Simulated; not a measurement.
# States layer by layer in S/Au(110)

The density of states of S/Au(110), projected onto the atoms of each layer (PBE-D3(BJ), 4 × 5 k-points in the plane). Symbols along the top name the layers, the dashed line is the Fermi level. The brightest or darkest 1 % of values share one colour.

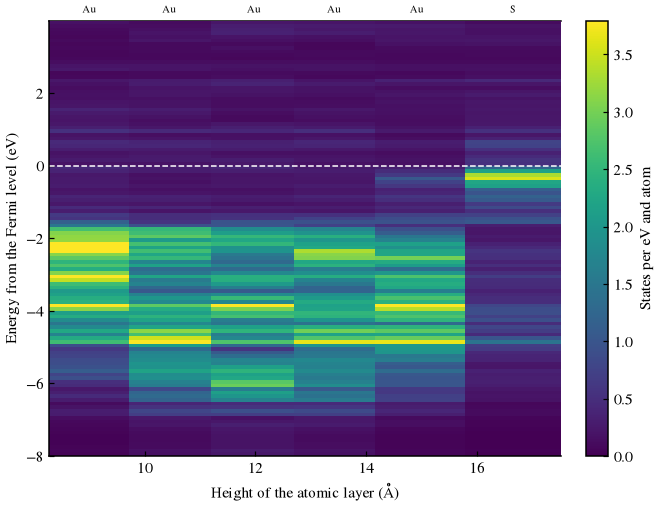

Within 1 eV of the Fermi level the S layer at 16.6 Å has the most states, 1.20 per eV and atom, and the Au layers at 10.4 and 12.0 Å the fewest, 0.26. There is one S atom to 23.5 Å² of surface. S sits on the upper face alone. The lower face is bare. Spin–orbit coupling is left out.

Unless a measurement is named, the values are calculated.

Run time: 8.1 min on 4 threads of Arm Neoverse V2, shared host (relaxation of atoms and DOS, PBE-D3(BJ), Au10S, 22 atoms, k-mesh 4×5×1, cutoff 420 eV).
